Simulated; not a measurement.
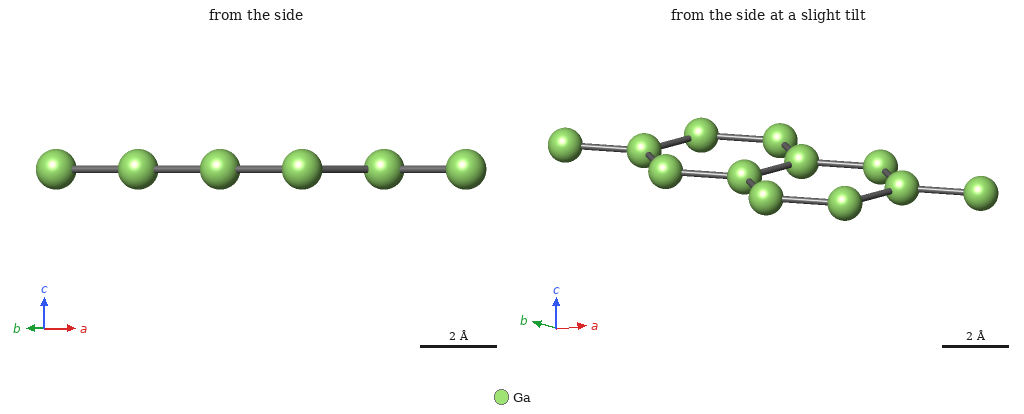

A ball-and-stick picture of a periodic sheet, seen from the side and from the side at a slight tilt. The surface normal points up in side views; the vacuum is left out. 2×3 cells are drawn in the plane, with atoms at the edges repeated.

The cell holds 2 Ga.

How far apart are the outermost atoms along the normal?

About 0.0 Å from the lowest to the highest atom.

How are the atoms bonded?

Ga is coordinated by three Ga in a trigonal planar arrangement at about 2.5 Å. The contacts within bonding distance build Ga layers parallel to the surface.

Origin of the cell: a structure type filled with this element by a generator (whether the element takes this form wasn't checked). A relaxation with DFT PBE, scalar-relativistic, plane waves, PAW gave the geometry drawn.

Time and hardware: the PBE cell relaxation behind this (2 atoms in its input) took 81 s on one thread of Intel Xeon Platinum 8175M (Skylake/Cascade Lake), with a peak memory of 0.69 GiB. The host was shared, and the program was a development build.
